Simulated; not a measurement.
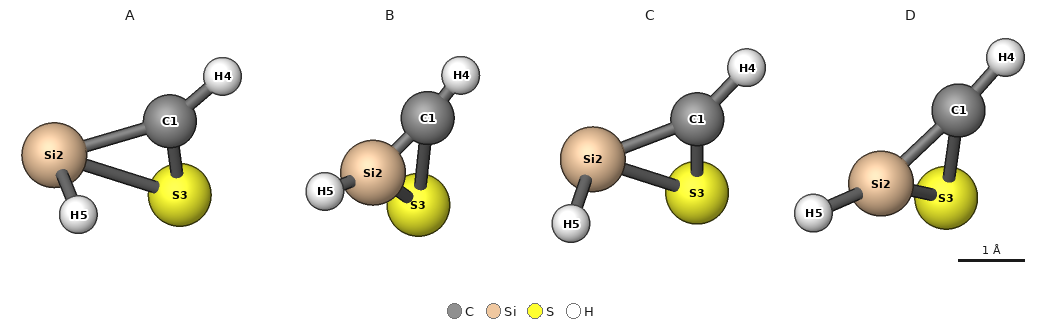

4 geometries from one relaxation of CH2SSi, in shuffled order. Style: ball-and-stick. Shown from a free direction.

It is one of the separated reactants of a reaction.

The calculation used RKS PBE-D4/def2-SVP. (force threshold 0.03 eV/Å; at most 250 steps)

Question: Put them in the order of the run, from the start to the converged end.

Answer: B, D, C, A. They are steps 0, 4, 16, 27, at +386.3 kcal/mol, +30.3 kcal/mol, +11.5 kcal/mol relative to the last. Si2 moves most after the best rigid fit: 0.95 Å. By element the largest moves are Si 0.95 Å, H 0.51 Å, S 0.41 Å, C 0.27 Å. Near-neighbour distances that change, for instance: C1–Si2 1.194 → 1.866 Å, Si2–S3 1.970 → 2.479 Å, C1–S3 2.135 → 1.663 Å, Si2–H5 1.086 → 1.549 Å. Among the angles between lasting bonds that change: S3–Si2–H5 142.1° → 96.6°, C1–Si2–H5 137.1° → 91.7°, C1–Si2–S3 80.8° → 42.1°. The energy falls by 386.3 kcal/mol in 25 accepted moves (27 points after the start). The largest force component goes from 38 to 0.012 eV/Å. The line search rejected the trial steps at points 11, 22 of the run. The forces were under the threshold at step 9, but the run went on from there. Cost: 37 s on 2 threads of Arm Neoverse N1, with other jobs on the host.
